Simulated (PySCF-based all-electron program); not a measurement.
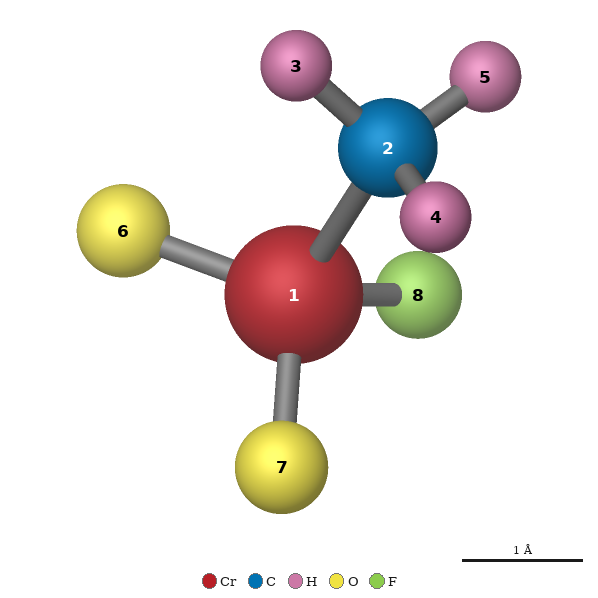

(Drawn from a calculation with PySCF-based all-electron program.)

The view is orthographic, and the bar gives the scale. Charge 0, singlet. Geometry: a fixed input geometry, not necessarily a minimum.

Reconstruct the coordinates (Å) as seen: x to the right, y up, z towards the viewer, origin at the mean of the atomic positions.

```xyz
8
CH3CrFO2
Cr  -0.39  -0.59  -0.65
C    0.40   0.64   0.74
H   -0.37   1.33   1.13
H    0.80   0.06   1.59
H    1.22   1.24   0.31
O   -1.82  -0.05  -1.04
O   -0.49  -2.04  -0.04
F    0.65  -0.59  -2.03
```
